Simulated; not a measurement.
# Calculations on GeH$_{5}$Br

**1. Relaxation**

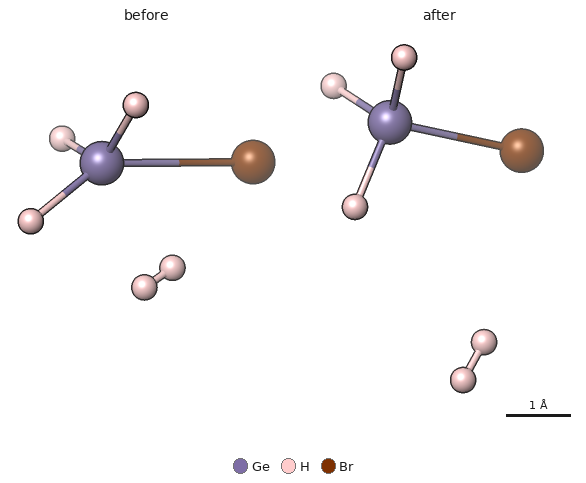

The structure of GeH5Br (started from a transition state, displaced along its imaginary mode) before (left) and after (right) a relaxation, at one scale.

Style: ball-and-stick. Shown at a tilt.

Computed with RKS PBE0-D4/def2-TZVP.

Input file:
```yaml
crystal:
  periodic: [false, false, false]
  atoms:
    - {symbol: Ge, position_ang: [-0.626698, -0.041703, -0.018903]}
    - {symbol: H, position_ang: [1.256676, -0.846851, 0.219561]}
    - {symbol: H, position_ang: [-1.064442, 0.168797, -1.450252]}
    - {symbol: H, position_ang: [-1.198736, 0.582425, 1.231019]}
    - {symbol: H, position_ang: [-0.738519, -1.631442, 0.206984]}
    - {symbol: H, position_ang: [1.345591, -0.245662, 0.104359]}
    - {symbol: Br, position_ang: [1.026129, 2.014437, -0.292767]}
basis:
  gaussian: {orbitals: def2-TZVP}
hamiltonian: {xc: pbe0, dispersion: d4}
relax: {f_tol: 0.005, max_steps: 200}
```

Launched with:
```bash
dft run in.yaml --threads 4 --pin off --events-out ev --progress --plain --max-ram 9574MiB
```

**Describe what moved and what it gained.**

The largest move after the best rigid fit is that of H2, 1.52 Å. By element the largest moves are H 1.52 Å, Ge 0.66 Å, Br 0.44 Å. Among the contacts that change: Ge1–H2 2.062 → 4.221 Å, Ge1–H6 1.987 → 3.750 Å, H6–Br7 2.317 → 3.229 Å, Ge1–Br7 2.652 → 2.311 Å. Among the angles between lasting bonds that change: H5–Ge1–Br7 145.4° → 107.1°, H3–Ge1–Br7 88.6° → 107.1°, H4–Ge1–Br7 90.1° → 107.1°. After 15 accepted moves (17 points after the start) the energy has fallen by 2.360 eV. The largest force component goes from 7.8 to 0.0016 eV/Å. The line search rejected the trial steps at points 10, 11 of the run, counted from 0. The forces were under the threshold at step 12 (counted from 0), but the run went on from there.

**2. Relaxation**

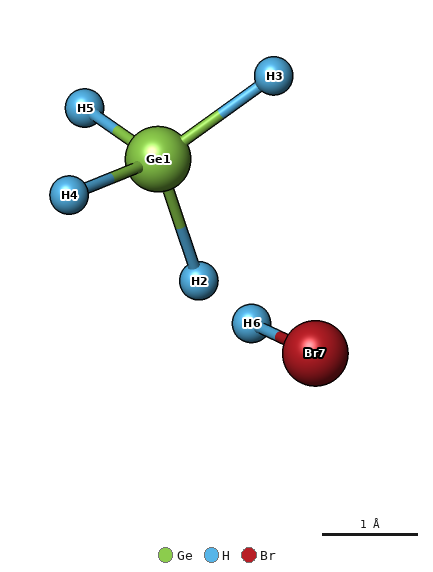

GeH$_{5}$Br (started from a transition state, displaced along its imaginary mode), before the relaxation. A ball-and-stick model, seen from a free direction.

Computed with an electronic-structure code, RKS PBE0-D4/def2-TZVP.

Input
```yaml
crystal:
  periodic: [false, false, false]
  atoms:
    - {symbol: Ge, position_ang: [-0.591262, -0.357887, 0.023011]}
    - {symbol: H, position_ang: [0.982259, -0.743976, 0.144434]}
    - {symbol: H, position_ang: [-0.954374, 0.112930, -1.400814]}
    - {symbol: H, position_ang: [-1.080425, 0.545058, 1.181267]}
    - {symbol: H, position_ang: [-0.938914, -1.803716, 0.262510]}
    - {symbol: H, position_ang: [1.271417, 0.342099, 0.009306]}
    - {symbol: Br, position_ang: [1.311299, 1.905490, -0.219715]}
basis:
  gaussian: {orbitals: def2-TZVP}
hamiltonian: {xc: pbe0, dispersion: d4}
relax: {f_tol: 0.005, max_steps: 200}
```

Run as
```bash
dft run in.yaml --threads 4 --pin off --events-out ev --progress --plain --max-ram 9574MiB
```

Where does the relaxation end?

Answer. Br7 moves most after the best rigid fit: 0.98 Å. Largest moves by element: Br 0.98 Å, H 0.88 Å, Ge 0.40 Å. Near-neighbour distances that change, for instance: Ge1–Br7 2.967 → 4.299 Å, Ge1–H6 1.990 → 3.123 Å, H6–Br7 1.581 → 1.424 Å, Ge1–H2 1.625 → 1.541 Å. Among the angles between lasting bonds that change: H2–Ge1–H5 89.1° → 108.5°, H3–Ge1–H4 116.0° → 110.1°, H2–Ge1–H4 112.9° → 108.8°. The energy falls by 23.6 kcal/mol in 19 accepted moves (20 points after the start). The largest force component goes from 1.3 to 0.0012 eV/Å. The line search rejected the trial step at point 6 of the run, counted from 0. The forces were under the threshold at step 10 (counted from 0), but the run went on from there. Cost: 33 s on 4 threads of Arm Neoverse V1 (shared host).

The structure at the end:

```xyz
7

Ge   -0.7998   -0.6927    0.0700
H     0.7373   -0.7571    0.1583
H    -1.1939   -0.1565   -1.3105
H    -1.3196    0.2424    1.1672
H    -1.3583   -2.1063    0.2692
H     1.7850    1.0541   -0.0776
Br    2.1492    2.4162   -0.2766
```

The end point in the same view:

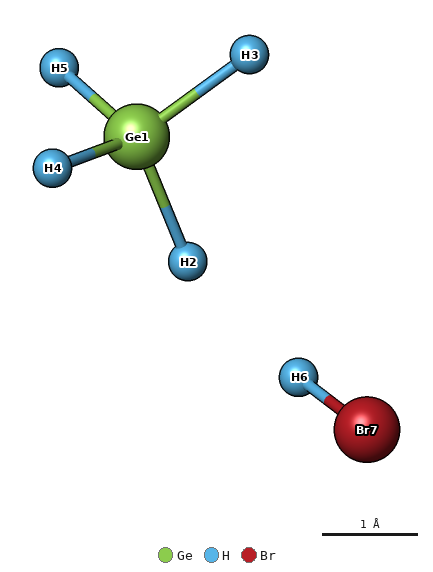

**3. Reaction**

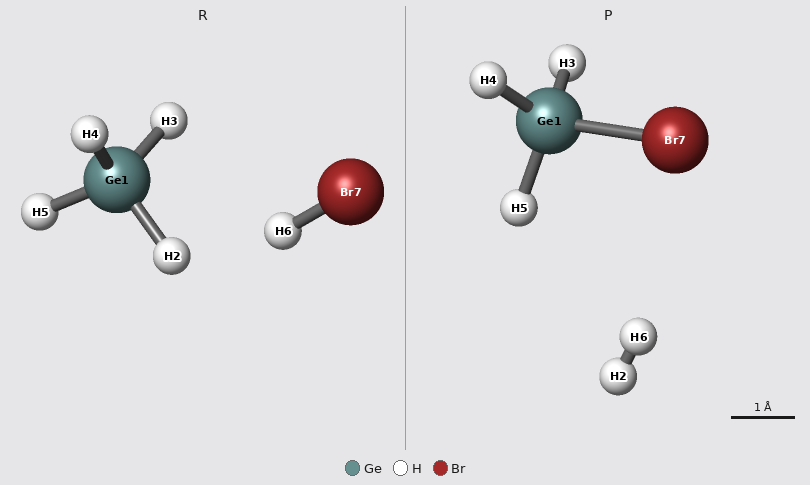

Reactant (R) and product (P) of one elementary step of GeH₅Br. A ball-and-stick model, seen at a tilt.

Stationary points at PBE0-D4/def2-TZVP, single-point energies with CCSD(T)/CBS, CAM-B3LYP-D4, B97M-V, r2SCAN0-D4 (def2-TZVPP where no basis is named). The energies are electronic, without zero-point or thermal terms, and both ends are the minima reached downhill from the saddle, with any fragments still in contact. CCSD(T)/CBS stands for a frozen-core estimate: MP2 correlation extrapolated from def2-TZVPP and def2-QZVPP, CCSD(T) minus MP2 from the smaller set.

R:
```xyz
7

Ge   -0.8045   -0.6872    0.0702
H     0.7322   -0.7623    0.1576
H    -1.1958   -0.1477   -1.3098
H    -1.3171    0.2512    1.1681
H    -1.3727   -2.0970    0.2694
H     1.7922    1.0417   -0.0784
Br    2.1658    2.4013   -0.2771
```

P:
```xyz
7

Ge   -1.1528    0.3228   -0.1216
H     2.6296   -1.4724    0.4113
H    -1.9381    0.3849   -1.4350
H    -2.0075    0.7630    1.0705
H    -0.5315   -1.0583    0.1041
H     2.4123   -0.7713    0.2717
Br    0.5881    1.8314   -0.3011
```

### Predict the saddle point between them and the barrier.

Counted by bonded pieces, R holds GeH₄ + HBr and P holds GeH₃Br + H₂. From R over the saddle to P, bonds form: Ge1–Br7 (4.30 → 2.81 → 2.31 Å), H2–H6 (2.11 → 0.87 → 0.75 Å). Bonds break: Ge1–H2 (1.54 → 1.84 → 4.22 Å), H6–Br7 (1.42 → 1.94 → 3.23 Å). The saddle has one imaginary mode, 908i cm⁻¹. With CCSD(T)/CBS the barrier is 41.2 kcal/mol from R and 54.7 kcal/mol from P, and P lies 13.5 kcal/mol below R.

```tsv
level	barrier from R (kcal/mol)	barrier from P (kcal/mol)	P less R (kcal/mol)
CCSD(T)/CBS	41.2	54.7	−13.5
CAM-B3LYP-D4	41.3	53.4	−12.1
B97M-V	40.4	52.1	−11.7
r2SCAN0-D4	37.6	51.8	−14.1
```

Against CCSD(T)/CBS, CAM-B3LYP-D4 comes closest on the barrier from R (+0.1 kcal/mol) and r2SCAN0-D4 misses most (−3.6 kcal/mol).

Saddle geometry:

```xyz
7

Ge   -0.6090   -0.1998    0.0021
H     1.1195   -0.7954    0.1820
H    -1.0094    0.1409   -1.4255
H    -1.1396    0.5637    1.2061
H    -0.8387   -1.7176    0.2347
H     1.3085    0.0482    0.0568
Br    1.1687    1.9600   -0.2562
```

The saddle point in the same view, with dashed sticks for the bonds that form or break:

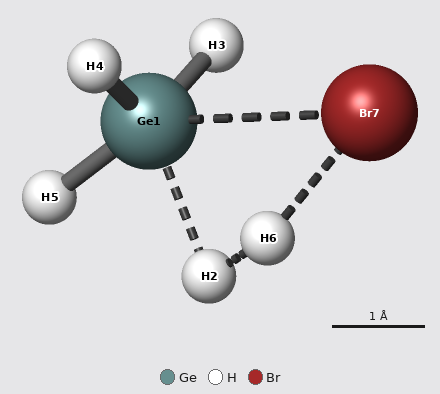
